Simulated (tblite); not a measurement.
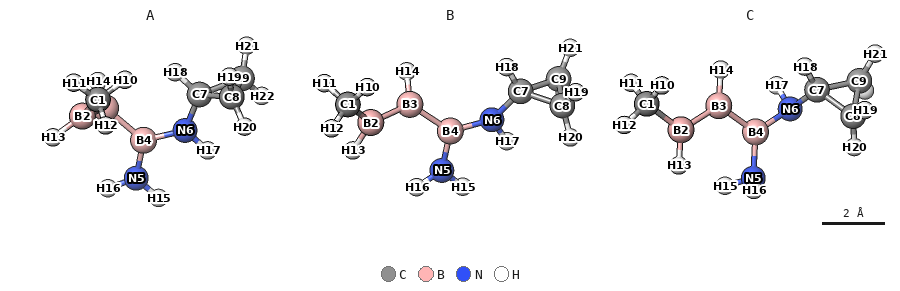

3 geometries from one relaxation of C4H13B3N2, in shuffled order. A ball-and-stick model, seen at a tilt.

Theory: tblite, GFN2-xTB geometry optimisation, gas phase. 

Question: Order the frames from highest to lowest energy.

Answer: C, B, A. They are steps 0, 50, 197, at +3.034 eV, +0.415 eV relative to the last. Over 197 geometry steps the energy falls by 3.034 eV. H12 moves most after the best rigid fit: 2.71 Å. Largest moves by element: H 2.71 Å, C 1.72 Å, N 1.15 Å, B 0.98 Å. Some distances before and after: B4–N6 1.537 → 1.414 Å, B4–N5 1.513 → 1.412 Å, B2–B3 1.657 → 1.610 Å, C9–H21 1.123 → 1.079 Å. Among the angles between lasting bonds that change: B4–N6–C7 108.9° → 126.5°, B4–N5–H16 106.7° → 123.4°, B4–N5–H15 108.2° → 123.7°. Among other motions, torsion angles change about B2–B3 by about 90°, B3–B4 by about 85°, C1–B2 by about 65°.

Time and hardware: the GFN2-xTB geometry optimisation behind this (22 atoms in its input) needed 1.4 s of wall time on one thread of Arm Neoverse V2, with a peak memory of 0.18 GiB. The host was shared with other jobs.
